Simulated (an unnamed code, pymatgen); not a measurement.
# Powder indexing, worked

A single-phase powder gives the lines below with neutrons of λ = 1.225 Å. It contains Rb and Na. Its calculated density is 1.50 g/cm³.

The pattern is calculated, not measured: kinematic powder neutron diffraction, constant wavelength, bound coherent scattering lengths of natural elements, Lorentz factor 1/(sin² θ cos θ), nuclear scattering alone (pymatgen; isotropic B of 0.67 Å² (Rb) and 0.9 Å² (Na)). Listed are lines of intensity 2 or more between 2° and 35°.

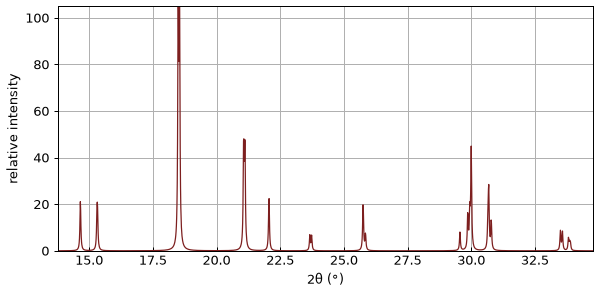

2θ in degrees (relative intensity): 14.656 (21), 15.308 (13), 15.329 (13), 18.496 (100), 18.548 (100), 21.066 (44), 21.115 (43), 22.060 (24), 23.665 (6.4), 23.734 (6.2), 25.749 (7.0), 25.759 (14), 25.850 (6.8), 29.558 (7.8), 29.865 (15), 29.943 (15), 30.000 (43), 30.658 (12), 30.688 (24), 30.787 (12), 33.502 (8.3), 33.581 (8.1), 33.814 (2.8), 33.824 (2.7), 33.867 (2.8), 33.897 (2.6)

Find the lattice, the cell and the symmetry.

A cell with monoclinic axes accounts for every line: 1/d² = h²a*² + k²b*² + l²c*² + 2hl a*c* cos β*. Least squares over the listed lines gives a*² = 0.025018, b*² = 0.022269, c*² = 0.010841 and 2a*c* cos β* = 0.010713 Å⁻².

| 2θ (°) | 1/d² obs | hkl | 1/d² calc |
| --- | --- | --- | --- |
| 14.656 | 0.04337 | 002 | 0.04336 |
| 15.308 | 0.04729 | 110 | 0.04729 |
| 15.329 | 0.04742 | 1 1 -1 | 0.04741 |
| 18.496 | 0.06884 | 111 | 0.06884 |
| 18.548 | 0.06923 | 1 1 -2 | 0.06922 |
| 21.066 | 0.08907 | 020 | 0.08908 |
| 21.115 | 0.08948 | 2 0 -1 | 0.08949 |
| 22.060 | 0.09757 | 003 | 0.09757 |
| 23.665 | 0.11208 | 112 | 0.11208 |
| 23.734 | 0.11272 | 1 1 -3 | 0.11272 |
| 25.749 | 0.13234 | 201 | 0.13234 |
| 25.759 | 0.13244 | 022 | 0.13244 |
| 25.850 | 0.13336 | 2 0 -3 | 0.13336 |
| 29.558 | 0.17345 | 004 | 0.17346 |
| 29.865 | 0.17699 | 113 | 0.17700 |
| 29.943 | 0.17790 | 1 1 -4 | 0.17789 |
| 30.000 | 0.17856 | 2 2 -1 | 0.17856 |
| 30.658 | 0.18629 | 202 | 0.18629 |

(The table shows the first 18 lines; the rest index alike.) Cell: a = 6.6859 Å, b = 6.7011 Å, c = 10.1565 Å, β = 108.98°; volume 430.3 Å³. Other choices of a and c in the same plane describe the same lattice.

All indices obey h+k=2n, so the lattice is C-centred (C). The space group sets no further condition on zones or rows. Absences alone leave C2, Cm and C2/m; intensities must choose among them.

The cell's mass is ρV/1.6605 = 388 u, which 2 × Rb2Na (193.93 u each) matches.

The pattern was computed from this structure, Rb2Na, C2/m (no. 12):

| site | atom | x | y | z |
| --- | --- | --- | --- | --- |
| 4i | Rb | 0.6455 | 0 | 0.2920 |
| 2a | Na | 0 | 0 | 0 |

A made-up structure: cell and coordinates come from a PBE relaxation of a made-up starting structure.

What the underlying runs cost (Rb2Na), all on 4 threads of Arm Neoverse V2, shared host:

| program | run | level | atoms | k-mesh | cutoff | wall time |
| --- | --- | --- | --- | --- | --- | --- |
| pymatgen | neutron powder pattern | – | – | – | – | 1.1 s |
| unnamed code | cell relaxation | PBE | 3 | 7×7×3 | 420 eV | 41 s |

[A formula made up here can match a known compound.]
